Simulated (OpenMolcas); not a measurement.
Excited-state calculation of C₈H₁₆O (part 1 of 4)

C₈H₁₆O (2-ethylhexanal), SMILES CCCCC(C=O)CC, computed with CASPT2/STO-3G (OpenMolcas 26.06).

The geometry comes from this level: GFN2-xTB.

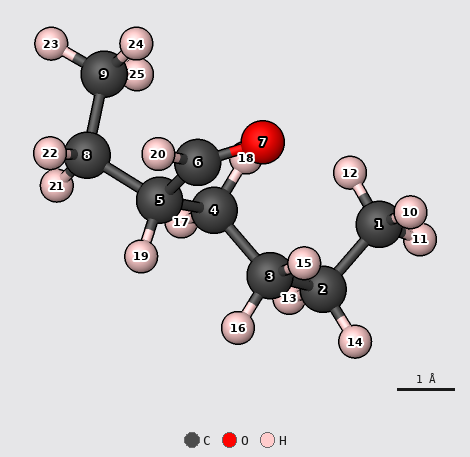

The structure (ball-and-stick view, seen at a tilt; atoms are numbered from 1 in the order of the input). Bond lengths as drawn: C–C 1.51 to 1.54 Å, C–H 1.09 to 1.11 Å and C–O 1.20 Å.

## Input
```
&gateway
coord
25
angstrom
C       -1.384920      -2.855400       0.074660
C       -0.738710      -2.333360      -1.203150
C       -0.692140      -0.806680      -1.269960
C        0.248960      -0.192110      -0.235110
C        0.321520       1.331310      -0.364280
C       -0.906680       2.003920       0.189250
O       -1.860290       1.462380       0.671560
C        1.567680       1.940670       0.302880
C        1.617220       1.687840       1.805500
H       -2.366900      -2.408330       0.210850
H       -1.501820      -3.936010       0.025380
H       -0.778190      -2.621420       0.945420
H        0.275490      -2.731950      -1.289070
H       -1.309160      -2.698790      -2.060560
H       -1.697900      -0.411860      -1.116960
H       -0.363340      -0.510000      -2.270490
H        1.248950      -0.613290      -0.362110
H       -0.107590      -0.439470       0.764320
H        0.359330       1.601950      -1.428410
H       -0.860150       3.111410       0.113550
H        2.459050       1.520570      -0.167320
H        1.572830       3.017970       0.119130
H        2.478990       2.188890       2.240570
H        0.718500       2.066350       2.287100
H        1.699270       0.625420       2.017240
basis
STO-3G
group
NoSym
&seward
&rasscf
fileorb
$CurrDir/step2.RasOrb
spin
1
nactel
4 0 0
inactive
34
ras2
4
ciroot
4 4 1
orblisting
Nothing
orbappear
Compact
&caspt2
multistate
all
imaginary
0.2
```

Hardware: 1 thread of Arm Neoverse V1, 24 GiB of memory available, shared host.

Command:
```bash
export MOLCAS_MEM=1860
pymolcas step9.input > step9.log
```

## What the program printed
```
--- Start Module: gateway ---

                                              &GATEWAY

                       available to each process: 1.9 GB of memory, 1 thread

++    Symmetry information:
      ---------------------

                    Character Table for C1

                             E
                    a        1  x, y, xy, Rz, z, xz, Ry, yz, Rx, I
--

++    Basis set information:
      ----------------------

      Basis set label: C.STO-3G.........

      Electronic valence basis set:
      ------------------
      Associated Effective Charge   6.000000 au
      Associated Actual Charge      6.000000 au
      Nuclear Model: Point charge

      Shell  nPrim  nBasis  Cartesian Spherical Contaminant
         s       6       2        X
         p       3       1        X

      Basis set label: O.STO-3G.........

      Electronic valence basis set:
      ------------------
      Associated Effective Charge   8.000000 au
      Associated Actual Charge      8.000000 au
      Nuclear Model: Point charge

      Shell  nPrim  nBasis  Cartesian Spherical Contaminant
         s       6       2        X
         p       3       1        X

      Basis set label: C.STO-3G.........

      Electronic valence basis set:
      ------------------
      Associated Effective Charge   6.000000 au
      Associated Actual Charge      6.000000 au
      Nuclear Model: Point charge

      Shell  nPrim  nBasis  Cartesian Spherical Contaminant
         s       6       2        X
         p       3       1        X

      Basis set label: H.STO-3G.........

      Electronic valence basis set:
      ------------------
      Associated Effective Charge   1.000000 au
      Associated Actual Charge      1.000000 au
      Nuclear Model: Point charge

      Shell  nPrim  nBasis  Cartesian Spherical Contaminant
         s       3       1        X
--

++    Molecular structure info:
      -------------------------

                    ************************************************
                    **** Cartesian Coordinates / bohr, angstrom ****
                    ************************************************

     Center  Label                x              y              z                     x              y              z
        1      C1              -2.617120      -5.395924       0.141087             -1.384920      -2.855400       0.074660
        2      C2              -1.395960      -4.409411      -2.273624             -0.738710      -2.333360      -1.203150
        3      C3              -1.307955      -1.524404      -2.399877             -0.692140      -0.806680      -1.269960
        4      C4               0.470466      -0.363035      -0.444294              0.248960      -0.192110      -0.235110
        5      C5               0.607585       2.515811      -0.688389              0.321520       1.331310      -0.364280
        6      C6              -1.713377       3.786860       0.357631             -0.906680       2.003920       0.189250
        7      O7              -3.515439       2.763498       1.269064             -1.860290       1.462380       0.671560
        8      C8               2.962486       3.667335       0.572360              1.567680       1.940670       0.302880
        9      C9               3.056103       3.189555       3.411901              1.617220       1.687840       1.805500
       10      H10             -4.472793      -4.551084       0.398449             -2.366900      -2.408330       0.210850
       11      H11             -2.838028      -7.437981       0.047961             -1.501820      -3.936010       0.025380
       12      H12             -1.470566      -4.953766       1.786585             -0.778190      -2.621420       0.945420
       13      H13              0.520601      -5.162637      -2.435989              0.275490      -2.731950      -1.289070
       14      H14             -2.473954      -5.099974      -3.893894             -1.309160      -2.698790      -2.060560
       15      H15             -3.208566      -0.778303      -2.110748             -1.697900      -0.411860      -1.116960
       16      H16             -0.686613      -0.963760      -4.290604             -0.363340      -0.510000      -2.270490
       17      H17              2.360173      -1.158950      -0.684289              1.248950      -0.613290      -0.362110
       18      H18             -0.203316      -0.830478       1.444355             -0.107590      -0.439470       0.764320
       19      H19              0.679035       3.027247      -2.699304              0.359330       1.601950      -1.428410
       20      H20             -1.625448       5.879713       0.214578             -0.860150       3.111410       0.113550
       21      H21              4.646931       2.873461      -0.316189              2.459050       1.520570      -0.167320
       22      H22              2.972218       5.703137       0.225123              1.572830       3.017970       0.119130
       23      H23              4.684612       4.136403       4.234064              2.478990       2.188890       2.240570
       24      H24              1.357768       3.904836       4.321993              0.718500       2.066350       2.287100
       25      H25              3.211155       1.181873       3.812031              1.699270       0.625420       2.017240

                    *************************************************
                    **** InterNuclear Distances / bohr, angstrom ****
                    *************************************************

     Atom centers         bohr        angstrom
   25 H25       9 C9      2.053031        1.086417
   12 H12       1 C1      2.053717        1.086780
   10 H10       1 C1      2.055119        1.087522
   24 H24       9 C9      2.055294        1.087615
   23 H23       9 C9      2.055362        1.087651
   11 H11       1 C1      2.056081        1.088031
   18 H18       4 C4      2.059000        1.089576
   15 H15       3 C3      2.062180        1.091258
   21 H21       8 C8      2.063277        1.091839
   17 H17       4 C4      2.064479        1.092475
   14 H14       2 C2      2.065000        1.092751
   22 H22       8 C8      2.065226        1.092870
   13 H13       2 C2      2.065651        1.093096
   16 H16       3 C3      2.067665        1.094161
   19 H19       5 C5      2.076162        1.098657
   20 H20       6 C6      2.099578        1.111049
    7 O7        6 C6      2.263936        1.198024
    6 C6        5 C5      2.845450        1.505747
    2 C2        1 C1      2.880151        1.524110
    9 C9        8 C8      2.880977        1.524547
    4 C4        3 C3      2.887190        1.527835
    3 C3        2 C2      2.889109        1.528851
    5 C5        4 C4      2.892428        1.530607
    8 C8        5 C5      2.908789        1.539265
   12 H12      11 H11     3.326273        1.760188
   25 H25      23 H23     3.328428        1.761328
   14 H14      13 H13     3.331181        1.762785
   12 H12      10 H10     3.332032        1.763236
   22 H22      21 H21     3.332379        1.763419
   25 H25      24 H24     3.333111        1.763807
   24 H24      23 H23     3.336052        1.765363
   11 H11      10 H10     3.336086        1.765381
   16 H16      15 H15     3.338624        1.766724
   18 H18      17 H17     3.348208        1.771795
   20 H20       7 O7      3.794048        2.007724
   19 H19       6 C6      3.955439        2.093128
   19 H19       8 C8      4.040748        2.138272
   14 H14       3 C3      4.046769        2.141458
   14 H14       1 C1      4.048352        2.142296
   18 H18       5 C5      4.050162        2.143253
   16 H16       2 C2      4.055107        2.145870
   18 H18       3 C3      4.059542        2.148217
   22 H22       9 C9      4.059640        2.148269
   15 H15       4 C4      4.060147        2.148537
   16 H16       4 C4      4.061257        2.149125
   15 H15       2 C2      4.061653        2.149334
   21 H21       9 C9      4.065624        2.151436
   17 H17       3 C3      4.065952        2.151609
   13 H13       1 C1      4.067067        2.152199
   17 H17       5 C5      4.071297        2.154437
   13 H13       3 C3      4.072058        2.154841
   21 H21       5 C5      4.072194        2.154912
   22 H22       5 C5      4.072473        2.155060
   23 H23       8 C8      4.073551        2.155630
   19 H19       4 C4      4.077080        2.157498
   10 H10       2 C2      4.077615        2.157781
   11 H11       2 C2      4.079406        2.158729
   24 H24       8 C8      4.085495        2.161951
   25 H25       8 C8      4.090822        2.164770
   12 H12       2 C2      4.097217        2.168154
   20 H20       5 C5      4.137344        2.189388
   18 H18      12 H12     4.327187        2.289849
   19 H19      16 H16     4.508367        2.385725
   16 H16      14 H14     4.523299        2.393626
    7 O7        5 C5      4.570809        2.418768
   22 H22      19 H19     4.579448        2.423340
   14 H14      11 H11     4.597505        2.432895
   22 H22      20 H20     4.601067        2.434780
   25 H25      18 H18     4.616714        2.443060
   21 H21      19 H19     4.631099        2.450672
   23 H23      22 H22     4.632338        2.451328
   21 H21      17 H17     4.650279        2.460822
   18 H18      15 H15     4.655429        2.463547
   13 H13      12 H12     4.673169        2.472934
    8 C8        6 C6      4.682316        2.477775
   20 H20      19 H19     4.683793        2.478556
   25 H25      21 H21     4.686697        2.480093
   15 H15      10 H10     4.704064        2.489284
   23 H23      21 H21     4.722419        2.498996
   17 H17      16 H16     4.725095        2.500412
   15 H15      14 H14     4.732452        2.504306
   17 H17      13 H13     4.741518        2.509103
   16 H16      13 H13     4.746317        2.511643
   24 H24      22 H22     4.756540        2.517053
   13 H13      11 H11     4.756846        2.517215
    6 C6        4 C4      4.757508        2.517565
   14 H14      10 H10     4.766639        2.522397
    5 C5        3 C3      4.787674        2.533528
    3 C3        1 C1      4.812387        2.546606
    4 C4        2 C2      4.816965        2.549028
    9 C9        5 C5      4.823023        2.552234
    8 C8        4 C4      4.846404        2.564606
   18 H18       7 O7      4.890557        2.587971
   15 H15       7 O7      4.905268        2.595756
   19 H19      17 H17     4.940724        2.614519
   19 H19       3 C3      4.975471        2.632906
   18 H18       6 C6      4.978058        2.634275
   24 H24       6 C6      5.016175        2.654446
   17 H17       8 C8      5.023442        2.658291
   22 H22       6 C6      5.064037        2.679773
   20 H20       8 C8      5.106051        2.702006
   25 H25      17 H17     5.140089        2.720018
   15 H15       1 C1      5.171363        2.736568
   16 H16       5 C5      5.172844        2.737351
   13 H13       4 C4      5.196686        2.749968
   10 H10       3 C3      5.196885        2.750073
   17 H17       2 C2      5.215364        2.759852
   15 H15       5 C5      5.238062        2.771863
   24 H24       5 C5      5.253198        2.779873
   21 H21       4 C4      5.285279        2.796849
   25 H25       4 C4      5.292864        2.800863
   18 H18       2 C2      5.296653        2.802868
   18 H18       1 C1      5.326186        2.818496
    7 O7        4 C4      5.347732        2.829898
   25 H25       5 C5      5.367658        2.840442
   15 H15       6 C6      5.400851        2.858007
   12 H12       3 C3      5.414187        2.865064
   24 H24      20 H20     5.447070        2.882465
   12 H12       4 C4      5.460699        2.889677
   19 H19      15 H15     5.471933        2.895622
   18 H18       9 C9      5.536760        2.929927
   18 H18       8 C8      5.568931        2.946951
--

            Nuclear Potential Energy            471.96530897 au

--- Stop Module: gateway /rc=_RC_ALL_IS_WELL_ ---

--- Start Module: seward ---

                                              &SEWARD

                       available to each process: 1.9 GB of memory, 1 thread

               SEWARD will generate:
                  Multipole Moment integrals up to order  2
                  Kinetic Energy integrals
                  Nuclear Attraction integrals (point charge)
                  One-Electron Hamiltonian integrals
                  Velocity integrals
                  Orbital angular momentum around ( -0.4059   0.4491   0.0349 )
                  Velocity quadrupole around ( -0.4059   0.4491   0.0349 )
                  Two-Electron Repulsion integrals

                   Integrals are discarded if absolute value <: 1.00E-14
                   Integral cutoff threshold is set to       <: 1.00E-16

            Nuclear Potential Energy            471.96530897 au

      Basis set specifications :
      Symmetry species         a
      Basis functions           61

--- Stop Module: seward /rc=_RC_ALL_IS_WELL_ ---
--- Module seward spent 1 second ---

--- Start Module: rasscf ---

                                              &RASSCF

                       available to each process: 1.9 GB of memory, 1 thread

      Header of the ONEINT file:
      --------------------------

      OrdInt status: non-squared

      Cartesian coordinates in angstrom:
      -----------------------------------------------------
      No.  Label        X            Y            Z
      -----------------------------------------------------
       1   C1        -1.38492000  -2.85540000   0.07466000
       2   C2        -0.73871000  -2.33336000  -1.20315000
       3   C3        -0.69214000  -0.80668000  -1.26996000
       4   C4         0.24896000  -0.19211000  -0.23511000
       5   C5         0.32152000   1.33131000  -0.36428000
       6   C6        -0.90668000   2.00392000   0.18925000
       7   O7        -1.86029000   1.46238000   0.67156000
       8   C8         1.56768000   1.94067000   0.30288000
       9   C9         1.61722000   1.68784000   1.80550000
      10   H10       -2.36690000  -2.40833000   0.21085000
      11   H11       -1.50182000  -3.93601000   0.02538000
      12   H12       -0.77819000  -2.62142000   0.94542000
      13   H13        0.27549000  -2.73195000  -1.28907000
      14   H14       -1.30916000  -2.69879000  -2.06056000
      15   H15       -1.69790000  -0.41186000  -1.11696000
      16   H16       -0.36334000  -0.51000000  -2.27049000
      17   H17        1.24895000  -0.61329000  -0.36211000
      18   H18       -0.10759000  -0.43947000   0.76432000
      19   H19        0.35933000   1.60195000  -1.42841000
      20   H20       -0.86015000   3.11141000   0.11355000
      21   H21        2.45905000   1.52057000  -0.16732000
      22   H22        1.57283000   3.01797000   0.11913000
      23   H23        2.47899000   2.18889000   2.24057000
      24   H24        0.71850000   2.06635000   2.28710000
      25   H25        1.69927000   0.62542000   2.01724000
      -----------------------------------------------------
      Nuclear repulsion energy =  471.96530897

++    Wave function specifications:
      -----------------------------

      Number of closed shell electrons          68
      Number of electrons in active shells       4
      Max number of holes in RAS1 space          0
      Max nr of electrons in RAS3 space          0
      Number of inactive orbitals               34
      Number of active orbitals                  4
      Number of secondary orbitals              23
      Spin quantum number                      0.0
      State symmetry                             1
--

++    Orbital specifications:
      -----------------------

      Symmetry species                           1
                                                 a
      Frozen orbitals                            0
      Inactive orbitals                         34
      Active orbitals                            4
      RAS1 orbitals                              0
      RAS2 orbitals                              4
      RAS3 orbitals                              0
      Secondary orbitals                        23
      Deleted orbitals                           0
      Number of basis functions                 61
--

++    CI expansion specifications:
      ----------------------------

      Number of CSFs                            20
      Number of spin combinations               21
      Number of determinants                    36
      Number of root(s) required                 4
      Root chosen for geometry opt.              4
      CI roots used                              1     2     3     4
      weights                                0.250 0.250 0.250 0.250
      highest root included in the CI            4
      max. size of the explicit Hamiltonian     20
--

++    Optimization specifications:
      ----------------------------

      RASSCF algorithm: Conventional
      Maximum number of macro iterations       200
      Maximum number of SX iterations          100
      Threshold for RASSCF energy            1.000E-08
      Threshold for max MO rotation          1.000E-01
      Threshold for max BLB element          1.000E-04
      Level shift parameter                  5.000E-01
      Make Quasi-Newton update
--

      The MO-coefficients are taken from the file:
      step2.RasOrb
      Title: RASSCF average (pseudo-natural) orbitals

      Total molecular charge    0.00

      ************************************************************************************************************************
      *                                            Wave function control section                                             *
      ************************************************************************************************************************

                                         RASSCF iterations: Energy and convergence statistics
                                         ----------------------------------------------------
```

Timing: the OpenMolcas run behind this (25 atoms in its input) took 11 s (wall time) on one thread of Arm Neoverse V1. The machine was shared with other jobs, which can slow a run.
